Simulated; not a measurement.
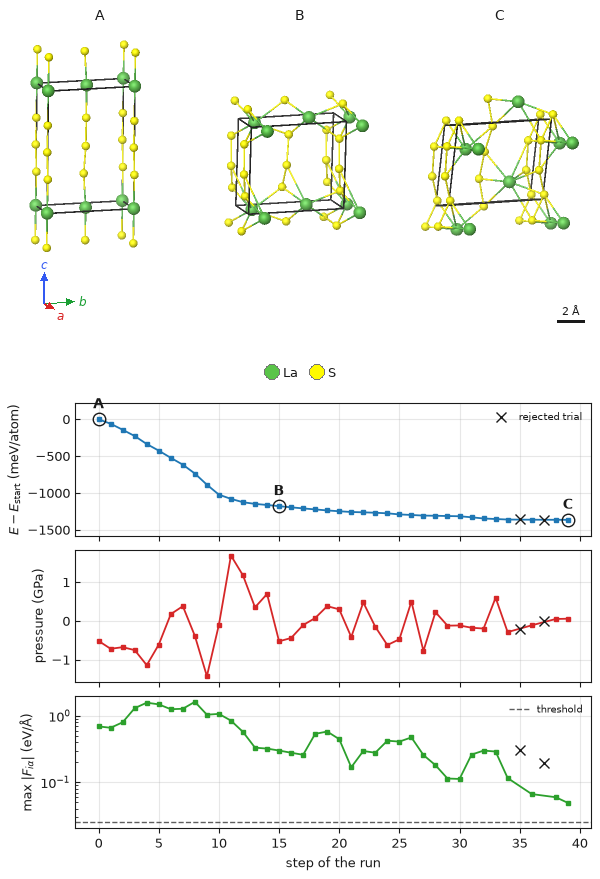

Frames of a relaxation of crystalline LaS3 (a generated structure, set up in P1) (coarse preliminary run), marked on the history of the run. Style: ball-and-stick. Shown: the cell of the calculation, slightly off an axis.

Computed with an electronic-structure code, DFT PBE, scalar-relativistic, plane waves, PAW.

The input:
```yaml
crystal:
  lattice:
    - [1.9533221884, -3.3236964612, -0.073651305]
    - [-5.9668521411, -3.3854068773, -0.0432258669]
    - [0.0378917883, -0.1899534616, -9.5952478739]
  atoms:
    - { symbol: La, position: [0.5078752641, 0.508244251, 0.9974240593] }
    - { symbol: La, position: [1.0057783209, 0.9984996541, 1.0023079808] }
    - { symbol: S, position: [0.4814467914, 0.4859717183, 0.2751923071] }
    - { symbol: S, position: [0.0162165671, 1.0013619496, 0.2777166819] }
    - { symbol: S, position: [0.9869794106, 0.9994304016, 0.7173187006] }
    - { symbol: S, position: [0.4766916359, 0.5105558882, 0.7286649719] }
    - { symbol: S, position: [0.0157945143, 0.9915989077, 0.5006704467] }
    - { symbol: S, position: [0.5092174957, 0.5043372296, 0.5007048518] }
basis:
  ecutwfc: 420
kpoints:
  mp_grid: { grid: [6, 4, 2] }
hamiltonian:
  xc: pbe
scf:
  occupations: { method: gaussian, width: 0.2 }
  lower_state_search: "off"
output:
  forces: true
  stress: true
  eigenvalues: true
relax:
  adjacent_minimum: "off"
  f_tol: 0.025
  max_steps: 60
  cell: { stress_tol: 0.25 }
```

Launched with:
```bash
dft run input.yaml --threads 1 --pin off --max-ram 2560MiB --backend cpu --events-out ev --progress --plain --runs-dir out
```

Q: What happens along the run?

A: The run was cut off at its time limit before the relaxation converged, so the last structure is only a point on the way. After 37 accepted moves (39 points after the start) the energy has fallen by 1363 meV per atom. Largest force component: 0.69 eV/Å at the start, 0.049 eV/Å at the end. Pressure: −0.51 GPa at the start and 0.06 GPa at the end. The line search rejected the trial steps at points 35, 37 of the run, counted from 0. The largest move relative to the cell is that of La2, 2.83 Å roughly along [3 1 −2]. Largest moves by element: La 2.83 Å, S 1.59 Å. The drawn cell changes as follows: a 3.856 → 4.402 Å (+14.2 %), b 6.860 → 7.450 Å (+8.6 %), c 9.597 → 6.932 Å (−27.8 %), α 89.3° → 87.4°, β 87.8° → 62.6°, γ 90.9° → 90.7°; the volume changes by −20.6 %. Near-neighbour distances that change, for instance: La2–S3 9.384 → 3.062 Å, La2–S8 8.103 → 3.008 Å, La1–S5 7.928 → 3.769 Å, La1–S7 6.252 → 2.973 Å. New near contacts form: La1–S3 (4.69 → 2.93 Å), La1–S4 (4.79 → 2.86 Å), La1–S5 (4.60 → 3.45 Å), La1–S6 (4.46 → 2.89 Å). Bond angles that change, for instance: La1–S3–S8 171.8° → 68.2°, La2–S5–S7 175.1° → 105.2°, La2–S4–S7 177.6° → 116.9°. The space group stays P1 (No. 1). Cost: 9.7 min on 1 thread of Intel(R) Xeon(R) 6975P-C (Granite Rapids), with other jobs on the host, peak memory 0.6 GiB. From step 0 to 15: La atoms move most (1.76 Å), volume −7.5 %, energy −1178 meV per atom. From step 15 to 39: La2 moves most (1.82 Å), volume −14.2 %, energy −185 meV per atom.

```
step  E − E(0), meV/atom  largest force component, eV/Å  pressure, GPa  volume, Å³/atom      note
   0                0.00                         0.6948          -0.51           31.705          
   1              -60.21                         0.6628          -0.71           31.190          
   2             -141.86                         0.8023          -0.67           30.789          
   3             -226.77                         1.3082          -0.75           30.358          
   4             -335.17                         1.5805          -1.14           29.895          
   5             -424.89                         1.4912          -0.61           29.334          
   6             -522.58                         1.2600           0.18           29.200          
   7             -615.24                         1.2805           0.38           29.232          
   8             -735.15                         1.6279          -0.38           28.939          
   9             -886.46                         1.0432          -1.42           28.151          
  10            -1021.70                         1.0719          -0.09           27.226          
  12            -1123.97                         0.5744           1.18           27.529          
  13            -1146.81                         0.3330           0.35           28.402          
  15            -1177.56                         0.3014          -0.52           29.332          
  16            -1193.43                         0.2793          -0.44           28.965          
  18            -1221.72                         0.5371           0.08           28.017          
  19            -1235.64                         0.5816           0.38           27.657          
  21            -1256.65                         0.1690          -0.41           27.731          
  22            -1261.08                         0.2965           0.48           27.370          
  24            -1274.58                         0.4238          -0.62           27.285          
  25            -1289.52                         0.4106          -0.47           26.824          
  27            -1305.44                         0.2579          -0.77           26.915          
  28            -1307.61                         0.1814           0.23           26.073          
  30            -1314.35                         0.1126          -0.11           26.147          
  31            -1328.38                         0.2618          -0.17           25.584          
  33            -1351.83                         0.2911           0.60           24.738          
  34            -1358.93                         0.1163          -0.28           25.208          
  36            -1361.44                         0.0668          -0.11           25.164          
  37            -1361.40                         0.1957           0.01           25.201  rejected
  39            -1362.91                         0.0493           0.06           25.180
```

Limits of the set-up: without a dispersion correction the spacing of layers or molecules that only dispersion holds together is unreliable.
